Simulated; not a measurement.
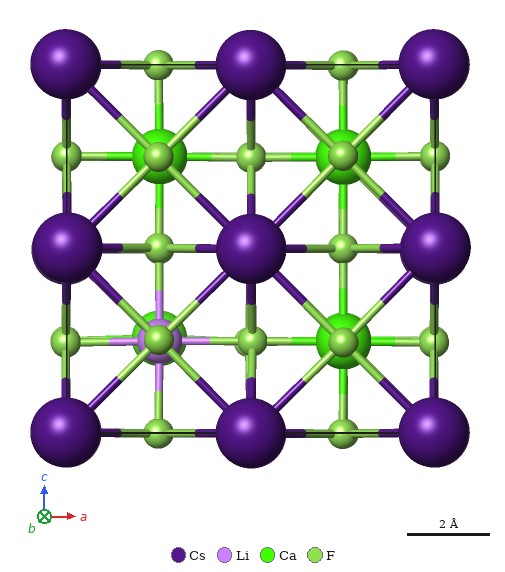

This is the input geometry for a relaxation of a defect cell of composition Cs8Li2Ca6F24. The picture is a ball-and-stick view of the cell of the calculation, seen along the b axis.

Theory: DFT, PBEsol, PAW, plane waves.

Input file:
```yaml
crystal:
  lattice:
    - [8.988828, 0.000000, 0.000000]
    - [0.000000, 8.988828, 0.000000]
    - [0.000000, 0.000000, 8.988828]
  atoms:
    - { symbol: Cs, position: [0.995570, 0.999109, 0.001806] }
    - { symbol: Cs, position: [0.001961, 0.000557, 0.503997] }
    - { symbol: Cs, position: [0.999165, 0.501300, 0.001023] }
    - { symbol: Cs, position: [0.998709, 0.503914, 0.497748] }
    - { symbol: Cs, position: [0.498831, 0.997979, 0.999895] }
    - { symbol: Cs, position: [0.500006, 0.999823, 0.499282] }
    - { symbol: Cs, position: [0.500696, 0.498667, 0.998538] }
    - { symbol: Cs, position: [0.501439, 0.503575, 0.500379] }
    - { symbol: Li, position: [0.251698, 0.252252, 0.249506] }
    - { symbol: Li, position: [0.252029, 0.753306, 0.749906] }
    - { symbol: Ca, position: [0.252023, 0.249997, 0.751066] }
    - { symbol: Ca, position: [0.251343, 0.747846, 0.257153] }
    - { symbol: Ca, position: [0.751706, 0.251430, 0.248005] }
    - { symbol: Ca, position: [0.751661, 0.250709, 0.748898] }
    - { symbol: Ca, position: [0.751339, 0.751698, 0.251858] }
    - { symbol: Ca, position: [0.749712, 0.749957, 0.750708] }
    - { symbol: F, position: [0.248041, 0.248043, 0.998291] }
    - { symbol: F, position: [0.250154, 0.250134, 0.503095] }
    - { symbol: F, position: [0.249465, 0.750433, 0.999598] }
    - { symbol: F, position: [0.251074, 0.747889, 0.499655] }
    - { symbol: F, position: [0.748689, 0.244403, 0.997431] }
    - { symbol: F, position: [0.750433, 0.248377, 0.501664] }
    - { symbol: F, position: [0.752166, 0.752141, 0.998664] }
    - { symbol: F, position: [0.749077, 0.748754, 0.500331] }
    - { symbol: F, position: [0.997062, 0.251112, 0.245653] }
    - { symbol: F, position: [0.000102, 0.249539, 0.752533] }
    - { symbol: F, position: [0.996033, 0.748728, 0.249992] }
    - { symbol: F, position: [0.998202, 0.750200, 0.749586] }
    - { symbol: F, position: [0.504172, 0.253265, 0.249554] }
    - { symbol: F, position: [0.499815, 0.249651, 0.747615] }
    - { symbol: F, position: [0.494633, 0.748905, 0.246530] }
    - { symbol: F, position: [0.500883, 0.750848, 0.750466] }
    - { symbol: F, position: [0.249863, 0.002503, 0.252991] }
    - { symbol: F, position: [0.249076, 0.999759, 0.749853] }
    - { symbol: F, position: [0.249458, 0.500427, 0.252051] }
    - { symbol: F, position: [0.250943, 0.495927, 0.748087] }
    - { symbol: F, position: [0.751084, 0.000334, 0.245827] }
    - { symbol: F, position: [0.750241, 0.004460, 0.753009] }
    - { symbol: F, position: [0.752397, 0.499708, 0.248805] }
    - { symbol: F, position: [0.747586, 0.497283, 0.746998] }
  symmetry: { detect: false }
kpoints:
  mp_grid: { grid: [1, 1, 1], shift: [0.25, 0.25, 0.25] }
hamiltonian:
  xc: pbesol
scf:
  occupations: { method: fermi_dirac, width: 0.01 }
relax:
  f_tol: 0.03
  max_steps: 80
  escape_saddle: false
  adjacent_minimum: "off"
output:
  forces: true
  eigenvalues: true
  populations: true
```

Run as
```bash
dft run in.yaml --threads 8 --pin off --max-ram 13300MiB --runs-dir r --events-out ev --progress --plain
```

> Predict the outcome.

The largest move is that of Cs1, 0.13 Å roughly along +a. By element the largest moves are Cs 0.13 Å, F 0.09 Å, Ca 0.07 Å, Li 0.02 Å. The cell doesn't change. Near-neighbour distances that change, for instance: Cs1–F37 3.105 → 3.249 Å, Cs1–F21 3.129 → 3.256 Å, Cs1–F23 3.117 → 3.241 Å, Cs3–F39 3.143 → 3.259 Å. Among the angles between lasting bonds that change: Cs4–F20–Cs8 91.7° → 87.2°, Cs7–F31–Ca12 92.6° → 88.5°, Cs5–F31–Ca12 92.6° → 88.7°. Over 4 geometry steps the energy falls by 0.243 eV per cell of the calculation. The largest force component goes from 0.48 to 0.011 eV/Å. The run took 76 s on 8 threads of Arm Neoverse-N1, peak memory 1.2 GiB.

Final geometry:

```xyz
40
Lattice="8.9888 0.0000 0.0000 0.0000 8.9888 0.0000 0.0000 0.0000 8.9888" Properties=species:S:1:pos:R:3 pbc="T T T"
Cs    0.0921    8.9831    8.9871
Cs    0.1093    0.0017    4.4931
Cs    0.1129    4.4990    8.9866
Cs    0.0984    4.4909    4.4935
Cs    4.4065    0.0067    0.0094
Cs    4.3891    0.0049    4.4916
Cs    4.3865    4.4965    8.9886
Cs    4.4001    4.5004    4.5029
Li    2.2529    2.2533    2.2391
Li    2.2617    6.7763    6.7430
Ca    2.2474    2.2380    6.7456
Ca    2.2468    6.7432    2.2464
Ca    6.7407    2.2495    2.2474
Ca    6.7415    2.2476    6.7426
Ca    6.7403    6.7417    2.2464
Ca    6.7376    6.7428    6.7400
F     2.2498    2.2488    0.0264
F     2.2435    2.2396    4.4763
F     2.2435    6.7423    8.9659
F     2.2507    6.7526    4.5145
F     6.7327    2.2493    0.0018
F     6.7448    2.2429    4.4928
F     6.7439    6.7376    8.9862
F     6.7306    6.7439    4.4941
F     0.0484    2.2476    2.2420
F     0.0096    2.2458    6.7476
F     0.0084    6.7456    2.2475
F     0.0452    6.7417    6.7330
F     4.4416    2.2541    2.2554
F     4.4850    2.2388    6.7351
F     4.4853    6.7400    2.2344
F     4.4385    6.7501    6.7473
F     2.2470    0.0227    2.2503
F     2.2468    8.9555    6.7373
F     2.2459    4.4729    2.2376
F     2.2495    4.5043    6.7501
F     6.7366    0.0024    2.2472
F     6.7413    8.9873    6.7378
F     6.7414    4.4944    2.2448
F     6.7345    4.4967    6.7392
```

The end point in the same view:

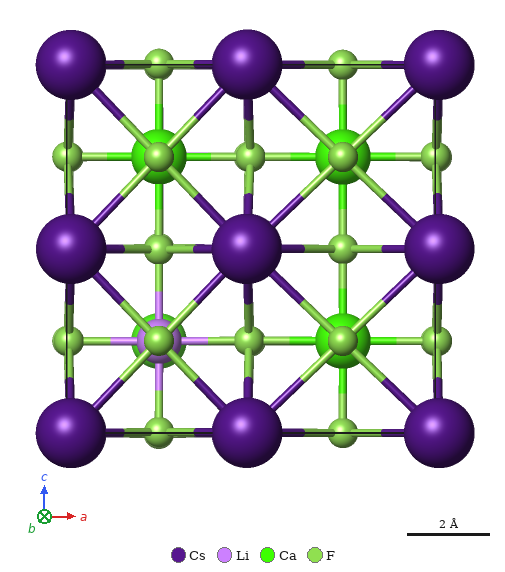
